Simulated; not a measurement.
# Gap against strain: armchair WSe2 nanoribbon (N = 7, bare edges)

**Method.** Plane waves with PAW datasets, PBE, Fermi-Dirac smearing of 0.05 eV, no spin-orbit coupling. The period is scaled from its relaxed value of 5.710 Å and the atoms relax, within the symmetry of the start, at each strain ε (in %); gaps, in eV, are read on a band path.

| period (Å) | energy (eV a cell) | place of the conduction minimum (Γ = 0, Z = 1) | ε | gap |
| --- | --- | --- | --- | --- |
| 5.482 | +0.281 | 0.00 | −4 | 0.333 |
| 5.710 | 0.000 | 0.00 | 0 | 0.4459 |
| 5.824 | +0.069 | 0.00 | 2 | 0.482 |
| 5.939 | +0.266 | 0.00 | 4 | 0.475 |
| 6.053 | +0.572 | 0.00 | 6 | 0.384 |

One run is withheld: period (Å) = 5.596, with ε = −2. Fit a straight line gap = a + b × ε to the 5 rows shown and predict it.

**Fit.** The means are 1.6 for ε and 0.424 for gap. The sum of products of deviations is 0.4442 and the sum of squares in ε is 59.2, so b = 0.4442 / 59.2 = 0.007503 and a = 0.424 − (0.007503) × 1.6 = 0.412. The residuals' standard deviation, with 3 degrees of freedom, is σ = 0.066.

**Prediction.** gap = 0.412 + (0.007503) × −2 = 0.397. The run gave 0.391, so the prediction less the run is +0.006. The standard error of a prediction there, σ√(1 + 1/5 + (−2 − 1.6)²/59.2), is 0.078, and the miss is 0.076 times that, for a point between the fitted rows. With so few rows σ is itself uncertain. The slope is only 0.9 times its own standard error, so the line says little more than the mean does.

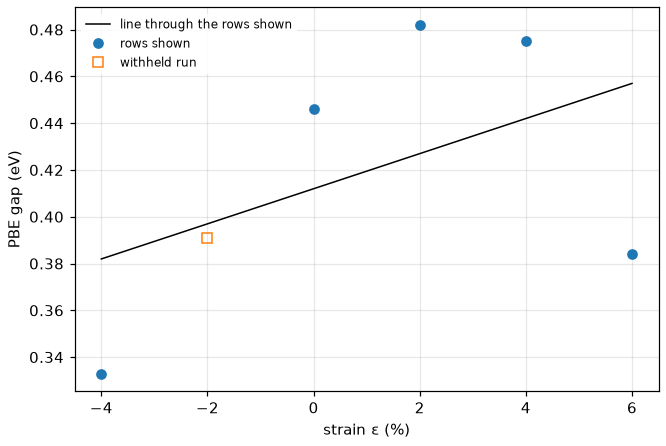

The fitted line, the rows shown and the withheld run.

The gap does not move one way: it turns somewhere between ε = 0 and 4 %, and the true extreme can lie between the rows, beyond the values shown.

**Limits.** Kohn-Sham gaps of a wire among periodic images, which in a check on one flat ribbon (7 Å apart) lowered the gap by 0.2 eV and flattened the slope; the slope b × 100 is a mean deformation potential of the gap, in eV per unit strain. Between neighbouring runs it lies between −4.5 and 2.9 eV, so a bend, a kink or scatter between runs makes one line a rough account. The unstrained row comes from a denser mesh than the others, which shifts its energy a little. Series of this kind are told only where this holds: a gap at every strain (compound wires with polar facets were set aside first). 88 of 101 did.

Measured cost of this study's runs, whether or not they are used above (WSe2, 21 atoms, cutoff 420 eV), all on 4 threads of Arm Neoverse V1, shared host:

| run | level | k-mesh | runs | wall time |
| --- | --- | --- | --- | --- |
| cell relaxation | PBE, spin-polarised | 1×1×14 | 1 | 27 min |
| SCF, bands and DOS | PBE | 1×1×15 | 1 | 9.3 min |
| relaxation of atoms and bands | PBE, spin-polarised | 1×1×11 | 4 | 23 to 29 min each |
| relaxation of atoms and bands | PBE, spin-polarised | 1×1×10 | 1 | 32 min |
